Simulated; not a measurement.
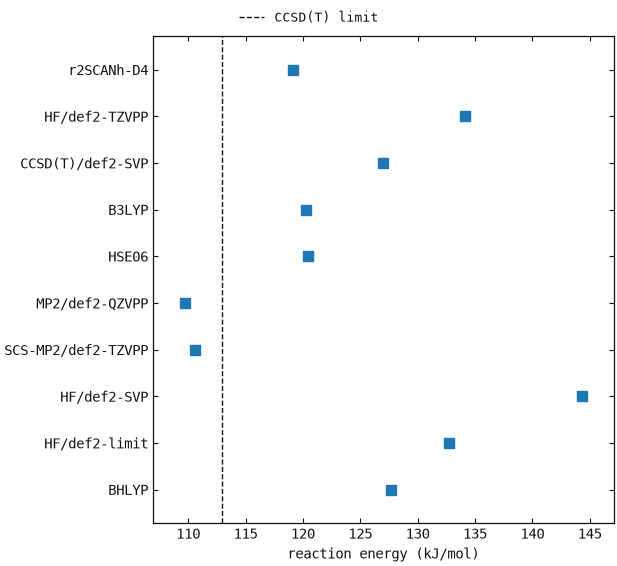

Electronic reaction energy of GaBrCl₂ ([Cl][Ga]([Cl])[Br]) + CH₅BO₂ (COBO) → GaHOCl₂ ([OH][Ga]([Cl])[Cl]) + CH₄BBrO (COBBr) (SMILES in brackets) at several levels (functionals in def2-TZVPP unless a basis is named), isolated molecules at PBE0-D4 triple-zeta geometries, minima by their frequencies, no zero-point or thermal terms. The line is frozen-core CCSD(T) at the basis limit (MP2 extrapolated from triple and quadruple zeta, plus CCSD(T) less MP2 in a smaller set). No dispersion term is added to B3LYP, HSE06 and BHLYP. The distance of CCSD(T)/def2-SVP, MP2/def2-QZVPP, SCS-MP2/def2-TZVPP and HF/def2-SVP to the limit includes basis error.

**What range do the values span, the line included?**

From 109.7 kJ/mol (MP2/def2-QZVPP) to 144.3 kJ/mol (HF/def2-SVP).

**What do zero-point energy and temperature add?**

Zero-point change −4.3 kJ/mol; at 298.15 K and 1 bar the CCSD(T) limit plus thermal terms gives an enthalpy of reaction of 108.8 and a free energy of 106.4 kJ/mol (harmonic PBE0-D4 modes, ideal gas).

Known limits of this run: no scalar relativity up to krypton; outer-core shells are correlated without core-valence functions, which makes the correlated values less sure; one conformer of each flexible molecule.
